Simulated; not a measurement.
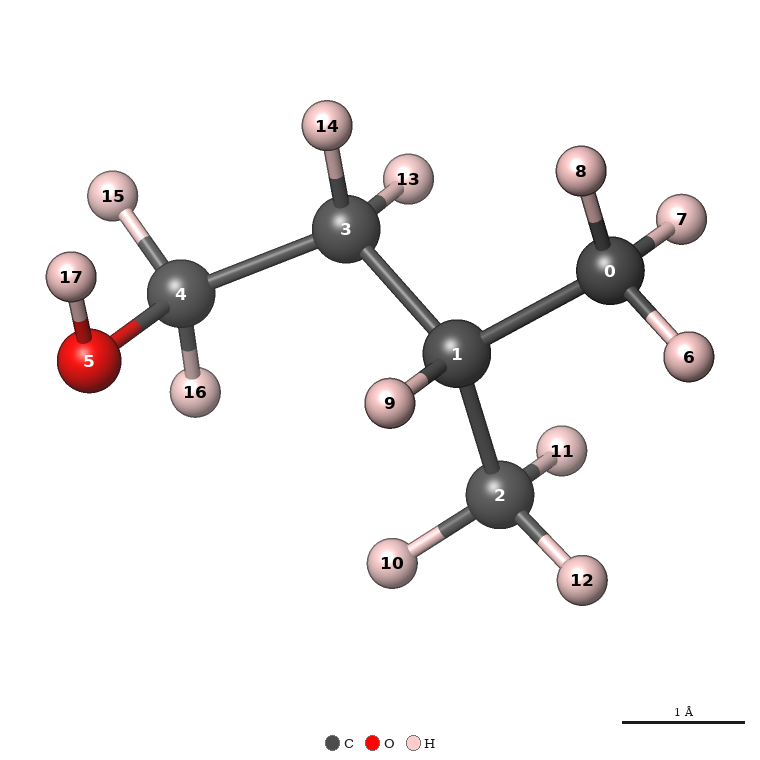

The structure as it stands in the input. Atoms are numbered from 0, in the order of the input.

The calculation was set up as follows.

```yaml
crystal:
  periodic: [false, false, false]
  atoms:
    - {symbol: C, position_ang: [0.667414, -0.849806, 1.712522]}
    - {symbol: C, position_ang: [-0.158793, -0.210462, 0.606359]}
    - {symbol: C, position_ang: [-1.164701, -1.203487, 0.042857]}
    - {symbol: C, position_ang: [0.757351, 0.354742, -0.475782]}
    - {symbol: C, position_ang: [0.058596, 1.142771, -1.567521]}
    - {symbol: O, position_ang: [-0.692872, 2.234901, -1.075435]}
    - {symbol: H, position_ang: [0.030518, -1.221953, 2.518990]}
    - {symbol: H, position_ang: [1.243505, -1.697838, 1.327616]}
    - {symbol: H, position_ang: [1.375355, -0.137832, 2.145576]}
    - {symbol: H, position_ang: [-0.718347, 0.628930, 1.035147]}
    - {symbol: H, position_ang: [-1.831565, -0.741288, -0.687507]}
    - {symbol: H, position_ang: [-0.653870, -2.039869, -0.446346]}
    - {symbol: H, position_ang: [-1.788425, -1.617568, 0.838957]}
    - {symbol: H, position_ang: [1.316487, -0.465098, -0.946054]}
    - {symbol: H, position_ang: [1.510704, 1.000243, -0.003857]}
    - {symbol: H, position_ang: [0.798677, 1.480239, -2.306276]}
    - {symbol: H, position_ang: [-0.657118, 0.513332, -2.101029]}
    - {symbol: H, position_ang: [-0.092922, 2.830040, -0.618207]}
basis:
  gaussian: {orbitals: def2-SVP}
hamiltonian: {xc: {name: r2SCAN}, dispersion: rvv10}
md: {timestep: 2 fs, n_steps: 30, ensemble: nvt_nose_hoover, temperature: 1500, initial_velocities: maxwell_boltzmann, seed: 231}
```

It was started with:

```sh
dft run in.yaml --threads 2 --pin off --events-out ev --progress --plain --max-ram 22528MiB --backend cpu
```

Result (its end):

```
mean field -7413.43639918 eV, -272.4387626623 hartree, gradient 8.9e-6 eV, S^2 0.000000; 0 other end points of the search recorded, 0 dependent functions left out
the calculation of the forces begins
reference -7413.43641059 eV, -272.4387630816 hartree; 25, 25 occupied and 119, 119 virtual orbitals, 1629 factors
1629 factors; their error is unknown
mean field -7413.43639918 eV, -272.4387626623 hartree, gradient 2.8e-5 eV, S^2 0.000000; 1 other end points of the search recorded, 0 dependent functions left out
the calculation of the forces begins
reference -7413.43641059 eV, -272.4387630816 hartree; 25, 25 occupied and 119, 119 virtual orbitals, 1629 factors
md step    30: t =    60.00 fs  T =   790.3 K  F+E_penalty+E_count = -7413.43639918 eV  E_kin = 1.634492 eV  conserved = -7412.08806738 eV  (32 SCF iters)
Total energy: -7413.43641059 eV, -272.4387630816 hartree
Atom 0 at     0.632954    -0.874682     1.587804 Å, force     1.605977    -1.342492     1.009481 eV/Å
Atom 1 at    -0.167607    -0.008933     0.719586 Å, force    -0.793054    -3.224279    -3.000423 eV/Å
Atom 2 at    -1.206754    -1.195205     0.228243 Å, force     0.670901     1.902825    -1.269068 eV/Å
Atom 3 at     0.790727     0.298017    -0.484129 Å, force    -0.443051    -1.283412    -3.003372 eV/Å
Atom 4 at     0.259279     1.214037    -1.622345 Å, force    -3.445282    -0.067268    -1.041964 eV/Å
Atom 5 at    -0.732611     2.146548    -1.055516 Å, force    -3.415160     0.002367    -0.841804 eV/Å
Atom 6 at     0.034101    -1.412581     2.360708 Å, force     0.430648     0.091775    -0.370865 eV/Å
Atom 7 at     1.139981    -1.583877     0.838699 Å, force    -0.672612     0.258736     1.448201 eV/Å
Atom 8 at     1.463736    -0.391724     2.078510 Å, force     0.667719     0.552970     0.592468 eV/Å
Atom 9 at    -0.770780     0.822601     1.059227 Å, force     0.215956     0.632179     0.489502 eV/Å
Atom 10 at    -1.959844    -0.722098    -0.399308 Å, force    -0.884996     0.034787     0.016584 eV/Å
Atom 11 at    -0.673215    -1.823758    -0.502386 Å, force     0.229065    -0.179806     0.249383 eV/Å
Atom 12 at    -1.623644    -1.861828     0.996662 Å, force    -0.081440     0.481106     0.208019 eV/Å
Atom 13 at     0.979878    -0.686444    -1.156932 Å, force    -0.167655     1.474527     1.999067 eV/Å
Atom 14 at     1.823823     0.644653    -0.257236 Å, force    -0.503736    -0.007660     0.664817 eV/Å
Atom 15 at     1.066919     1.862980    -1.988136 Å, force     0.048690    -0.042733    -0.282766 eV/Å
Atom 16 at    -0.258604     0.645097    -2.624002 Å, force     1.513590     1.145903     2.671602 eV/Å
Atom 17 at    -1.830842     2.063765    -1.284300 Å, force     5.024442    -0.429523     0.461138 eV/Å
Dipole moment:    -0.128054    -0.164385    -0.172995 e Å
```

Self-consistency was reached.

Time and hardware: the run behind this (18 atoms in its input) took 5.3 min of wall time on 2 threads of AMD EPYC 7R13. The host was shared, so the time is rough. The program was a development build.
